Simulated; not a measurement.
## Electronic structure of Ti10N10O (slab) in real space

```
CELL_PARAMETERS angstrom
5.99627 0.00000 0.00000
0.00000 5.99627 0.00000
0.00000 0.00000 22.48000
ATOMIC_POSITIONS crystal
Ti 0.00597 0.00597 0.28699
N 0.25930 0.25930 0.31009
Ti 0.00588 0.50605 0.31551
N 0.25930 0.75260 0.31008
Ti 0.50605 0.00588 0.31551
N 0.75260 0.25930 0.31008
Ti 0.50589 0.50589 0.31606
N 0.75260 0.75260 0.31007
Ti 0.24892 0.24892 0.40505
N 0.50597 0.50597 0.40413
Ti 0.24897 0.76296 0.40503
N 0.50597 0.00596 0.40528
Ti 0.76296 0.24897 0.40503
N 0.00596 0.50597 0.40528
Ti 0.76301 0.76301 0.40503
N 0.00597 0.00597 0.40504
Ti 0.00598 0.00598 0.50000
N 0.25593 0.25593 0.50000
Ti 0.00593 0.50600 0.50000
N 0.25592 0.75595 0.50000
Ti 0.50600 0.00593 0.50000
N 0.75595 0.25592 0.50000
Ti 0.50597 0.50597 0.50000
N 0.75595 0.75595 0.50000
Ti 0.24892 0.24892 0.59495
N 0.50597 0.50597 0.59587
Ti 0.24897 0.76296 0.59497
N 0.50597 0.00596 0.59472
Ti 0.76296 0.24897 0.59497
N 0.00596 0.50597 0.59472
Ti 0.76301 0.76301 0.59497
N 0.00597 0.00597 0.59496
Ti 0.00597 0.00597 0.71301
N 0.25930 0.25930 0.68991
Ti 0.00588 0.50605 0.68449
N 0.25930 0.75260 0.68992
Ti 0.50605 0.00588 0.68449
N 0.75260 0.25930 0.68992
Ti 0.50589 0.50589 0.68394
N 0.75260 0.75260 0.68993
O 0.00586 0.00586 0.78572
O 0.00586 0.00586 0.21428
```

Computed without spin polarisation.

Theory: DFT PBE, scalar-relativistic, plane waves, PAW.

In a PAW calculation such maps are meaningful between the atoms, not at the nuclei.

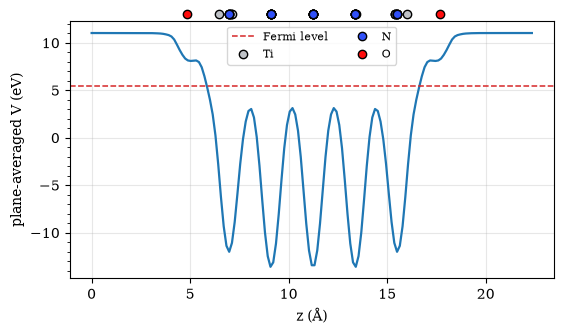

Figure 1. Plane average of the electrostatic potential (local pseudopotential plus Hartree) felt by an electron across the slab. Circles mark the heights of the atoms.

How far below the vacuum level is the Fermi level?

Answer. The potential is flat in the vacuum, 5.60 eV above the Fermi level; this is the work function, the same on both faces.

What are the slab's thickness and the vacuum gap?

Answer. The outermost nuclei are 12.8 Å apart, in 9 atomic planes; the vacuum between periodic images is 9.6 Å wide.

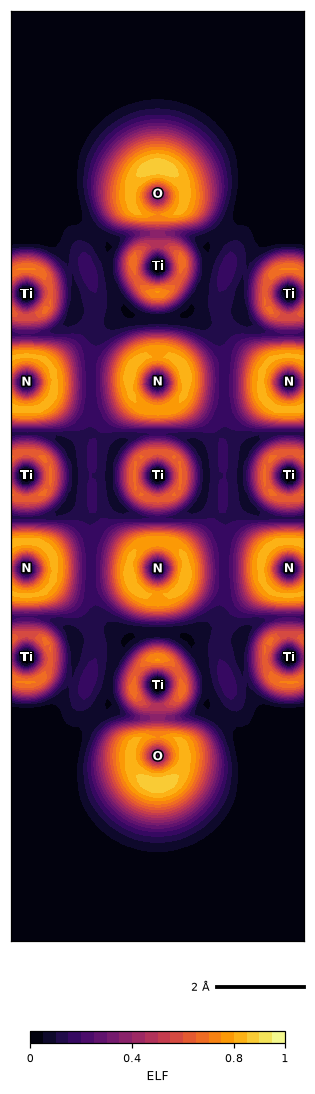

Figure 2. Electron localisation function on the (100) plane of the calculation cell, a cut from vacuum to vacuum.

What does the map show?

Answer. The section cuts through Ti, N and O sites. Ti–O (1.63 Å): the ELF peaks at about 0.75 in the valence shell of O, 0.5 Å from its nucleus, and is about 0.35 at the midpoint. Ti–N (2.13 Å): the ELF peaks at about 0.80 in the valence shell of N, 0.6 Å from its nucleus, and is about 0.20 at the midpoint: no localised pair shows between them. The features right at Ti lie inside the PAW spheres, where the map follows smoothed inner orbitals and isn't to be read closely.

Does the calculation give a band gap?

Answer. It is gapless in this calculation (a metal or semimetal).

The PBE relaxation behind this (42 atoms in its input) took 11 min of wall time on 8 threads of Arm Neoverse V1, with a peak memory of 6.7 GiB. Command: `dft run input.yaml --threads 8 --pin off --max-ram 16384MiB --backend cpu --events-out ev --progress --plain --runs-dir out`. The host was shared with other jobs. The program was a development build.
